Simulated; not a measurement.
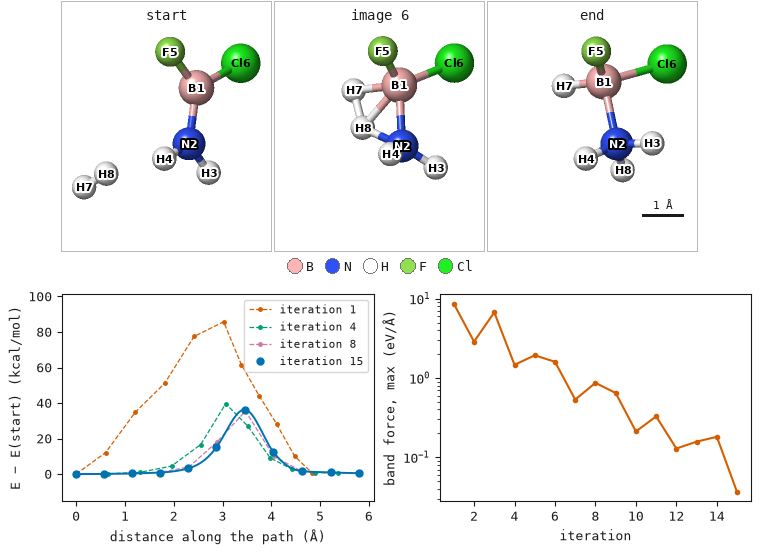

NEB run on BNH₄ClF, made up at the start of BNH₂ClF and H2. Images are numbered from 0 (start) to 10 (end). The plot follows the band through its iterations. A ball-and-stick model, seen from a free direction.

Computed with an electronic-structure code, RKS PBE/def2-SVP. Run with 9 movable images; climbing image; force threshold 0.05 eV/Å; iteration limit 60; starting path through a guess of the saddle point.

Question: Judge this run.

Answer: The result is final at these settings. The band converged in 15 iterations. The largest component of the band force went from 8.6 to 0.036 eV/Å. The climbing image converged on the top of the path. Its vibrational analysis gives one imaginary mode (1242i cm⁻¹), as a transition state must have. The first iteration put the highest image at 85.7 kcal/mol. The energy climbs by 36.3 kcal/mol to image 6 and then falls by 35.8 kcal/mol, so the end point sits at +0.5 kcal/mol.

Limits of the set-up: the start holds two separate molecules, 2.7 Å apart at their closest, whose relative position is a soft coordinate and is computed without a dispersion correction.

Wall-clock times: PBE/def2-SVP vibrational analysis, 26 s; PBE/def2-SVP path search (8 atoms), 2.1 min. They ran on 2 threads of Arm Neoverse V2. The times give a sense of scale, and aren't a controlled comparison. The hosts were shared with other jobs. The program was a development build.
